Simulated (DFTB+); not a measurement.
**Run report: C₂H₈AsGaO, geometry relaxation (part 3 of 3)**

C₂H₈AsGaO; GFN1-xTB, R-SCC, dispersion built in (DFTB+ 25.1). The geometry comes from this level: GFN2-xTB. The settings are looser than a standard set-up, so the numbers are not reference values.

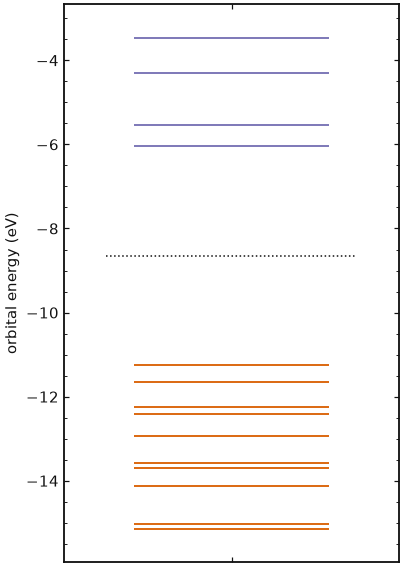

*Orbital energies near the frontier; the dotted line parts filled from empty levels, and levels within 0.02 eV of each other stand side by side.*

Highest filled −11.26 eV, lowest empty −6.03 eV, 5.23 eV apart.

The run was set up as follows.

Input file (dftb_in.hsd)
```
Geometry = GenFormat {
  <<< "start.gen"
}
Driver = GeometryOptimisation {
  Optimiser = Rational {}
  MaxSteps = 200
  Convergence {
    GradElem = 0.003
  }
  AppendGeometries = Yes
}
Hamiltonian = xTB {
  Method = "GFN1-xTB"
  SCCTolerance = 1e-08
}
Analysis {
  PrintForces = Yes
}
Options {
  WriteResultsTag = Yes
}
ParserOptions {
  ParserVersion = 14
}
```

File start.gen
```
13 C
C As Ga O H
   1  1     -0.791970      0.991080      0.541280
   2  1     -0.536510     -0.473130      0.900780
   3  2      1.266030     -1.002780      0.269260
   4  3      0.236040      0.358470     -2.107900
   5  4     -0.509520      1.247190     -0.807330
   6  5     -0.151750      1.634410      1.165390
   7  5     -1.839440      1.253230      0.745940
   8  5     -0.652590     -0.629440      1.977420
   9  5     -1.266640     -1.099300      0.373250
  10  5      2.011760     -0.266850      1.351430
  11  5      1.315470     -2.256680      1.112660
  12  5     -0.417610     -0.920180     -2.704650
  13  5      1.336730      1.163980     -2.817540
```

Launched with:
```bash
dftb+ > output.log
```

Results in brief

| quantity | value |
| --- | --- |
| outcome | converged |
| Mermin free energy | −16.961841 hartree |
| basis functions | 46 |
| largest force | 0.193 eV/Å |
| HOMO | −11.26 eV |
| LUMO | −6.03 eV |
| dipole moment | 4.03 D |
| hardware | 1 thread of AMD EPYC (Zen 5), 16 GiB of memory available, shared host |
| peak memory | 0.071 GiB |

Remarks

Settings noted for this run: gtol. These settings are looser than, or depart from, a standard set-up, so the numbers are not reference values for this system.

Timing: the DFTB+ run behind this (13 atoms in its input) took 0.44 s of wall time on one thread of AMD EPYC 9R45 (Zen 5). The machine was shared with other jobs, which can slow a run.
